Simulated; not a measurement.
BaNiAu in the AlB2 type, space group P-6m2: Eliashberg function α²F against phonon energy.

Level of theory: DFT PBE, scalar-relativistic, plane waves, PAW. Settings: cutoff 420 eV, 6×6×6 k-mesh, Methfessel-Paxton occupations, smearing width 0.2 eV, 8×8×8 scattering mesh, 3×3×2 q-mesh. This run has no spin polarisation, although Ni can carry a moment. The program's warnings: eigensolver not converged. No spin–orbit coupling, which matters for Au. The structure is a hand-built model.

The structure was built from a prototype and need not be the compound's stable phase.

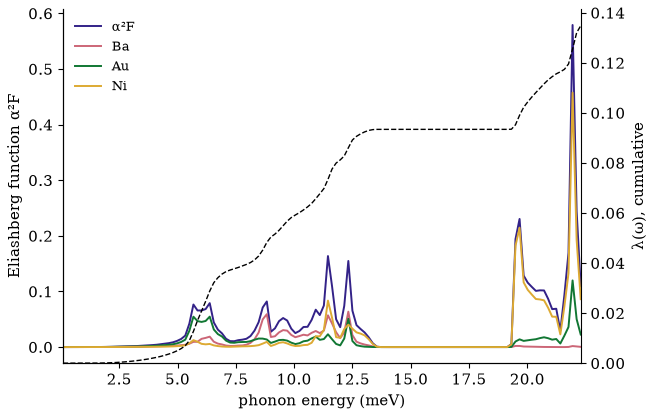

Eliashberg function α²F, plotted against phonon energy. The dashed line is the running λ.

Read off the main features.

The coupling constant from the curve is λ = 0.13; modes below 11.1 meV give half. Distinct peaks of the Eliashberg function α²F (α²F) stand at 11.45, 12.32, 19.67 and 21.94 meV; the one at 21.9 meV is strongest. λ = 2∫α²F(ω)/ω dω weights soft modes most: the lower half of the spectrum holds 30 % of the area but 50 % of λ.

The Eliashberg function α²F has structure finer than the step of the table below, so its rows give means over 2 meV, whole bins alone (the curve runs from 0.087 to 22.3 meV). Peaks (meV: height): α²F 11.5: 0.164, 12.3: 0.155, 19.7: 0.230, 21.9: 0.579; Ba 8.8: 0.0591, 9.5: 0.0305, 11.5: 0.0571, 12.3: 0.0637; Au 6.4: 0.0547, 11.5: 0.023, 12.3: 0.0509, 21.9: 0.120; Ni 11.5: 0.0835, 19.7: 0.214, 21.9: 0.458.

Table of Eliashberg function α²F by phonon energy; means over each step:

```
phonon energy (meV)      α²F       Ba       Au       Ni
                  2   4.6e-4   1.5e-4   2.4e-4   6.4e-5
                  4  0.00456  0.00130  0.00260   6.5e-4
                  6   0.0468  0.00905   0.0328  0.00497
                  8   0.0296   0.0159   0.0111  0.00257
                 10   0.0405   0.0236   0.0109  0.00603
                 12   0.0764   0.0288   0.0138   0.0338
                 14  0.00369   6.4e-4   8.9e-5  0.00296
                 16        0        0        0        0
                 18        0        0        0        0
                 20    0.103   6.6e-4   0.0110   0.0914
```

The run (DFPT phonons and electron-phonon coupling, PBE, BaNiAu, 3 atoms, k-mesh 6×6×6, cutoff 420 eV, q-mesh 3×3×2, dense mesh 8×8×8) took 10 min on 4 threads of Arm Neoverse V2, shared host.

[Logs are printed without paths, hosts, clocks, repeated set-up lines and the standing remarks that a program may print on its own settings, such as how far it seeks lower states.]

[Hosts, paths, dates, database ids (printed as entryN), source tags and the programs' standing remarks are cut or masked in the printed files.]
